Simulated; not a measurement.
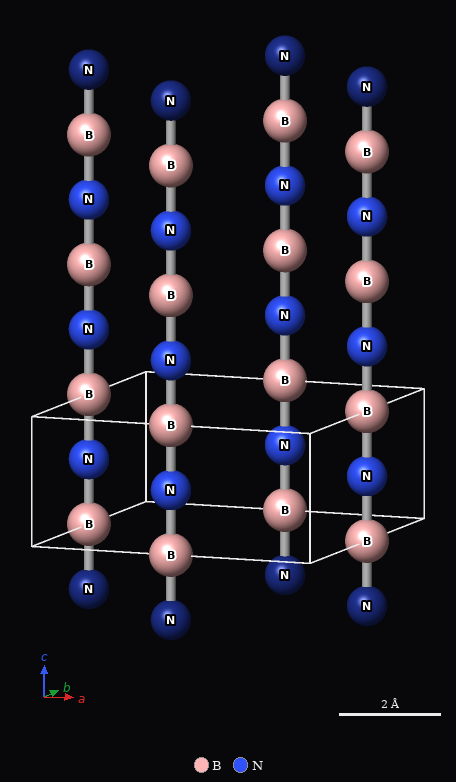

*The structure (ball-and-stick view of the cell 2 times as large as that of the calculation, set on its symmetry axes, repeated 1 × 1 × 3, seen slightly off an axis; neighbours outside the cell are drawn fainter).*

Near neighbours in the crystal (not all of them lie inside the picture): B has 2 N at 1.31 Å; N has 2 B at 1.31 Å.

# Single-point calculation of BN

- system: BN (2 atoms in the cell)
- method: DFT, PBE, plane waves, PAW, spin-polarised

The structure was built on a prototype by a generator; it need not be a known phase.

**Input file**
```yaml
crystal:
  lattice:
    - [2.9817479935, -3.107258533, 0.0]
    - [2.9817479935, 3.107258533, 0.0]
    - [0.0, 0.0, 2.6222030795]
  atoms:
    - { symbol: B, position: [0.5, 0.5, 0.0], spin: 2.0 }
    - { symbol: "N", position: [0.5, 0.5, 0.5], spin: 2.0 }
basis:
  ecutwfc: 420
kpoints:
  mp_grid: { grid: [6, 6, 8] }
hamiltonian:
  xc: pbe
scf:
  occupations: { method: gaussian, width: 0.02 }
output:
  forces: true
  eigenvalues: true
  stress: true
magnetization:
  spin_polarized: true
```

Hardware: 1 thread of Arm Neoverse V1, 24 GiB of memory available, shared host.

Command:
```bash
dft run input.yaml --threads 1 --pin off --max-ram 2560MiB --backend cpu --events-out ev --progress --plain --runs-dir out
```

**Output**
```
Engine: dft, aarch64-unknown-linux-gnu
Pseudopotentials: kind: paw
Pseudopotential: B, paw, valence charge 3, recommended cutoff 420 eV (normal), B.paw
Pseudopotential: N, paw, valence charge 5, recommended cutoff 420 eV (normal), N.paw
Functional definition: PBE
  parameter kappa = 0.804
  parameter beta = 0.06672455060314922
  exchange = pbe_x(kappa = kappa, mu = beta*pi^2/3)
  correlation = pbe_c(beta = beta)
Crystal: 2 atoms, lattice volume = 48.590 Å³
Basis set: ecut = 420 eV, 951 PW (Γ), exchange–correlation on 60×60×36 points (8 copies of the dense FFT grid, shifted against one another)
Bands: 10, of which v1, the nominal top of the filled ones, is band 4 counted from 1 (3 counted from 0)
Symmetry: 8 space group operations
Space group: Cmmm (ITA 65), of the structure as read, at distance tolerance 3.6e-5 Å
Magnetic group: BNS 65.481 (UNI 579), of the structure as read, at distance tolerance 3.6e-5 Å
k-points: 65 of 288
Non-local potential: B, projectors of the file, l = 0: 2, l = 1: 2, l = 2: 1
Non-local potential: N, projectors of the file, l = 0: 2, l = 1: 2, l = 2: 1
PAW form: soft (Blöchl's): semilocal exchange-correlation on the pseudo side does not see the compensation charge
PAW one-centre angular grid: B, 110 points (default); XC on 64 Gauss nodes
PAW one-centre angular grid: N, 110 points (default); XC on 64 Gauss nodes
Initial density: superposition of atomic densities (chi_scale 0.1, normalization cell, long waves kept (reshape's long-wave potential 0.02 eV rms))
Starting moments: Σ|m| = 4 μB on 2 of 2 sites
Initial wavefunctions: pseudopotential atomic-orbital guess
Functional: x = pbe(κ = 0.804, μ = 0.2195149727645171), c = pbe(β = 0.06672455060314922)
SCF iter   1: F=—  HF=-539.770721 eV  |F-HF|=—  |Δ(HF+E_count)|=         —  Δρ=1.38e-1 (↑7.11e-2 ↓1.38e-1)  dr2=6.32e0  dr2_m=4.02e0  M=0.000 μB ∫|m|=0.139 μB  β_m=0.30  ethr=3.10e-3  ⟨swp⟩=6.3  Hψ=8838  notcnv=0
preconditioner: auto → none  [insulator: Δε(μ)=2.307 eV  Ē_g=17.129 eV  σ=0.020 eV  W_gap=1.00  n_scr=4 (ndim 8)  ℏωp=14.1 eV  f_vac=0.222  D(μ)=0.00/eV (n_scr^D=0)  ε∞_Penn≈1.7]
SCF iter   2: F=—  HF=-539.502721 eV  |F-HF|=—  |Δ(HF+E_count)|=   2.68e-1  Δρ=7.75e-2 (↑6.36e-2 ↓7.75e-2)  dr2=6.83e-1  dr2_m=2.03e0  M=0.000 μB ∫|m|=0.107 μB  β_m=0.30  ethr=3.10e-3  ⟨swp⟩=3.0  Hψ=3838  notcnv=0  defer=204
SCF iter   3: F=—  HF=-540.082691 eV  |F-HF|=—  |Δ(HF+E_count)|=   5.80e-1  Δρ=5.00e-2 (↑4.86e-2 ↓5.00e-2)  dr2=1.57e-1  dr2_m=1.01e0  M=0.000 μB ∫|m|=0.084 μB  β_m=0.30  ethr=3.10e-3  ⟨swp⟩=3.1  Hψ=2499  notcnv=0  defer=205
SCF iter   4: F=—  HF=-540.427305 eV  |F-HF|=—  |Δ(HF+E_count)|=   3.45e-1  Δρ=3.41e-2 (↑3.41e-2 ↓3.28e-2)  dr2=7.39e-3  dr2_m=4.96e-1  M=0.000 μB ∫|m|=0.066 μB  β_m=0.30  ethr=1.96e-3  ⟨swp⟩=2.9  Hψ=2783  notcnv=0  defer=211
SCF iter   5: F=—  HF=-540.616996 eV  |F-HF|=—  |Δ(HF+E_count)|=   1.90e-1  Δρ=2.36e-2 (↑2.36e-2 ↓2.34e-2)  dr2=1.28e-4  dr2_m=2.47e-1  M=0.000 μB ∫|m|=0.049 μB  β_m=0.30  ethr=9.23e-5  ⟨swp⟩=3.0  Hψ=2396  notcnv=0  defer=212
SCF iter   6: F=—  HF=-540.709954 eV  |F-HF|=—  |Δ(HF+E_count)|=   9.30e-2  Δρ=1.67e-2 (↑1.67e-2 ↓1.67e-2)  dr2=1.10e-5  dr2_m=1.24e-1  M=0.000 μB ∫|m|=0.036 μB  β_m=0.30  ethr=1.60e-6  ⟨swp⟩=2.8  Hψ=2489  notcnv=0  defer=212
Mixer restart at iter 6: flushing history
spin-set hold released at iteration 6 (site moments contracting): the magnetisation degrees of freedom join the quasi-Newton model from the next iteration; the mixer history was flushed
SCF iter   7: F=—  HF=-540.756157 eV  |F-HF|=—  |Δ(HF+E_count)|=   4.62e-2  Δρ=1.19e-2 (↑1.19e-2 ↓1.18e-2)  dr2=6.73e-6  dr2_m=6.26e-2  M=0.000 μB ∫|m|=0.027 μB  β_m=0.65  ethr=1.38e-7  ⟨swp⟩=3.5  Hψ=2874  notcnv=0  defer=212
SCF iter   8: F=—  HF=-540.802240 eV  |F-HF|=—  |Δ(HF+E_count)|=   4.61e-2  Δρ=2.44e-4 (↑2.18e-4 ↓2.44e-4)  dr2=1.41e-6  dr2_m=2.35e-5  M=0.000 μB ∫|m|=0.002 μB  β_m=0.82  ethr=8.41e-8  ⟨swp⟩=3.9  Hψ=3407  notcnv=0  defer=212
SCF iter   9: F=—  HF=-540.802746 eV  |F-HF|=—  |Δ(HF+E_count)|=   5.06e-4  Δρ=1.11e-4 (↑1.11e-4 ↓5.69e-5)  dr2=2.94e-6  dr2_m=2.74e-6  M=0.000 μB ∫|m|=0.001 μB  β_m=0.91  ethr=1.76e-8  ⟨swp⟩=3.0  Hψ=2307  notcnv=0  defer=212
SCF iter  10: F=—  HF=-540.802753 eV  |F-HF|=—  |Δ(HF+E_count)|=   7.13e-6  Δρ=1.02e-4 (↑6.99e-5 ↓1.02e-4)  dr2=1.31e-5  dr2_m=1.41e-7  M=0.000 μB ∫|m|=0.000 μB  β_m=0.91  ethr=1.76e-8  ⟨swp⟩=2.4  Hψ=1761  notcnv=0  defer=212
SCF iter  11: F=—  HF=-540.802749 eV  |F-HF|=—  |Δ(HF+E_count)|=   3.53e-6  Δρ=5.64e-6 (↑5.29e-6 ↓5.64e-6)  dr2=1.14e-8  dr2_m=1.10e-8  M=0.000 μB ∫|m|=0.000 μB  β_m=0.89  ethr=1.25e-9  ⟨swp⟩=8.6  Hψ=8411  notcnv=0
SCF iter  12: F=—  HF=-540.802749 eV  |F-HF|=—  |Δ(HF+E_count)|=   1.12e-8  Δρ=2.42e-6 (↑2.19e-6 ↓2.42e-6)  dr2=6.12e-10  dr2_m=2.24e-9  M=0.000 μB ∫|m|=0.000 μB  β_m=0.94  ethr=1.43e-10  ⟨swp⟩=3.9  Hψ=3047  notcnv=0
SCF iter  13: F=—  HF=-540.802750 eV  |F-HF|=—  |Δ(HF+E_count)|=   4.72e-9  Δρ=5.00e-7 (↑5.00e-7 ↓3.47e-7)  dr2=9.29e-11  dr2_m=5.64e-11  M=0.000 μB ∫|m|=0.000 μB  β_m=0.96  ethr=7.65e-12  ⟨swp⟩=3.1  Hψ=2990  notcnv=0
SCF iter  14: F=-540.802750 eV  HF=-540.802750 eV  |F-HF|=1.25e-12  |Δ(HF+E_count)|=  1.06e-10  Δρ=4.88e-8 (↑4.88e-8 ↓4.28e-8)  dr2=2.43e-13  dr2_m=8.18e-13  M=0.000 μB ∫|m|=0.000 μB  ethr=1.16e-12  ⟨swp⟩=2.3  Hψ=2376  notcnv=0
SCF 1 converged in 14 iterations: F = -540.802750 eV  dr2 = 2.43e-13
  greatest PAW one-centre occupation: 0.803 electrons in one spin orbital (limit 2), on the N atom at site 1 (counted from 0), in its partial waves of l = 0
```

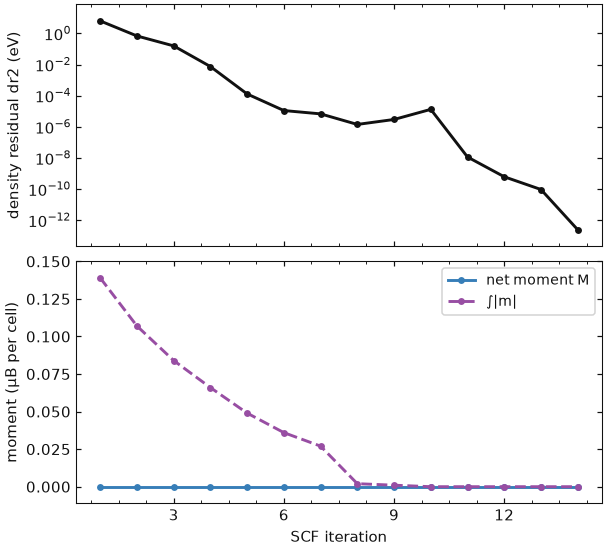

*Convergence of the self-consistent field: density residual dr2 and magnetic moment against the SCF iteration.*

The residual falls unevenly and jumps up by a factor of two or more 2 times on the way down. The net moment stays at 0.0 μB per cell, and ∫|m| falls to zero.

```
WARN: the starting moments were not kept: the SCF closed with an absolute magnetisation of 8.0e-7 μB, where they sum to 4 μB in size (2 sites). That is at most 0.1 of that sum. Measured as dr2_m measures the in/out step, that magnetisation stands 2.1e-13 eV from none, at or under the dr2_threshold of 1.0e-7 eV: it is no larger than a step whose dr2_m would equal this threshold. The system may hold no moment; this SCF shows only that its start led to no more than that. To try another start: raise the starting moments (crystal.atoms[].spin, magnetization.per_species, magnetization.initial_magnetization, or on a non-collinear deck that types none of these the spinor_matrix: blocks that start its atoms; where the total moment is fixed, keep their sum and leave initial_magnetization as it is; typed ones take the place of any that the run laid by itself, positive ones on a crystal's lanthanoids without a Hubbard term where scf.initial_density.shell_occupations: [] is typed) or, if the notice of its spin-set hold's release reads "site moments contracting" or "site moments show no strong build", lengthen the hold (scf.mixing.spin_hold: { on: { confirm: 4 } }). Each may lead to a state that holds a moment. A second SCF, from the converged charge density, with the starting moments and any scf.initial_density.shell_occupations laid on it anew, would have followed, and was not run: the deck does not ask for one (magnetization.retry_lost_moments is false, the default). To let it run, set magnetization.retry_lost_moments: true and run the deck again, where that key's refused combinations let it; where memory then withholds it, that run's warning says so.
SCF converged after 14 iterations
Magnetization: 0.0000 μB (4.0000 up, 4.0000 down)
Absolute magnetization: 0.0000 μB (∫|ρ↑−ρ↓|, with the PAW one-centre terms)
Spin contamination: 0.0000 ħ² per cell (⟨S²⟩ above its minimum at these occupations)
Per-site moments (μB) at R_I (Å): [(-3.846656228378119e-8, 0.5408293851468751), (1.8862651882625323e-7, 0.5408293851468751)]
Free energy (F): -540.802750 eV
Harris-Foulkes:  -540.802750 eV  (|F-HF|=1.25e-12)
Internal energy: -540.802750 eV  (E = F + TS)
E sigma→0 (E₀):  -540.802750 eV
Fermi energy:    -0.560478 eV
--- Per-component energies (eV) ---
  E_band       = -71.430040
  E_kinetic    = 178.324209
  E_local      = -590.491919  (includes V_loc(G=0)·N_el)
  E_nonlocal   = 59.113312
  E_hartree    = 207.812643
  E_xc         = -89.764138
  E_vxc        = -110.957906  (∫ρ·V_xc dr)
  E_paw        = -207.012786  (= ΣΔE_a)
  E_vpaw       = -23.043131  (= ΣTr[D̂ρ^β])
  E_aug_tail   = 0.000102  (compensation charges beyond the density's cutoff)
  E_ewald      = -98.784172
  E_smearing   = -0.000000  (= −TS)
  E_closure    = 0.000000  (closes the sum)
  Σ components = -540.802750   (vs F -540.802750, Δ=0.00e0)
--- Forces (eV/Å), atoms counted from 1 ---
  atom   1  B      0.00000000     0.00000000     0.00000000
  atom   2  N      0.00000000     0.00000000     0.00000000
  max |Σ_I F_I| component: 6.31e-30 eV/Å
--- Stress (GPa, compression-positive) ---
        0.042553       0.000000       0.000000
        0.000000       0.046059       0.000000
        0.000000       0.000000      -0.024498
  P = ⅓ Tr σ = 0.0214 GPa (0.214 kbar)
--- Band table (eV; the first three rows and the last of 130) ---
  k-point 0 ↑: bands = ["-17.5170", "-9.1065", "-5.5469", "-5.5343", "1.8648", "7.0647", "8.5556", "9.3248", "9.3277", "12.2406"]
  k-point 1 ↑: bands = ["-17.4427", "-9.3259", "-5.2563", "-5.2438", "2.2526", "7.4062", "8.3396", "8.3592", "8.9133", "12.1232"]
  k-point 2 ↑: bands = ["-17.2518", "-9.8412", "-4.4122", "-4.4001", "3.3321", "5.8227", "5.8424", "8.4304", "9.6221", "12.7984"]
  k-point 64 ↓: bands = ["-16.9261", "-10.4918", "-2.5027", "-2.4905", "1.2859", "1.3249", "10.1333", "10.2883", "10.6216", "11.9284"]
```

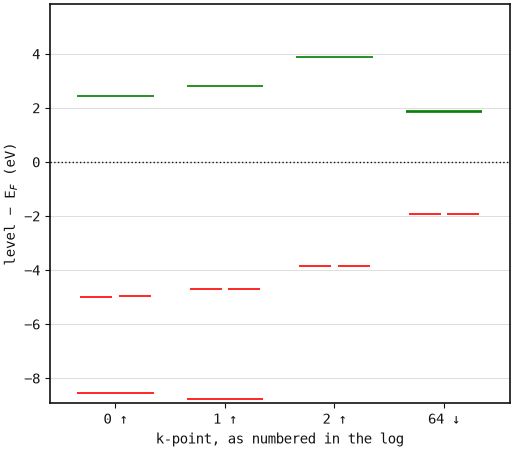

*Kohn–Sham levels near the Fermi level (dotted) at the few k-points that the log prints; levels within 0.02 eV of each other stand side by side.*

Among these points the highest filled and lowest empty levels are 3.78 eV apart; the gap on the full mesh, 3.46 eV, has an edge at a point that isn't printed.

**Results in brief**

| quantity | value |
| --- | --- |
| outcome | converged |
| space group (tolerance 0.01 Å) | Cmmm (65) |
| electrons treated | 8 |
| free energy | −540.8027 eV |
| Fermi energy | −0.560 eV |
| gap on the k-point mesh | 3.46 eV |
| net moment of the cell | 0.00 μB |
| integrated absolute moment | 0.00 μB |
| pressure | 0.02 GPa |
| largest force (length of the vector) | under 0.001 eV/Å |
| wall time | 6.1 s |
| peak memory | 0.3 GiB |

Settings chosen away from the usual ones: magnetization set to {"spin_polarized": true}. Warnings of the run: some starting moments were not kept.
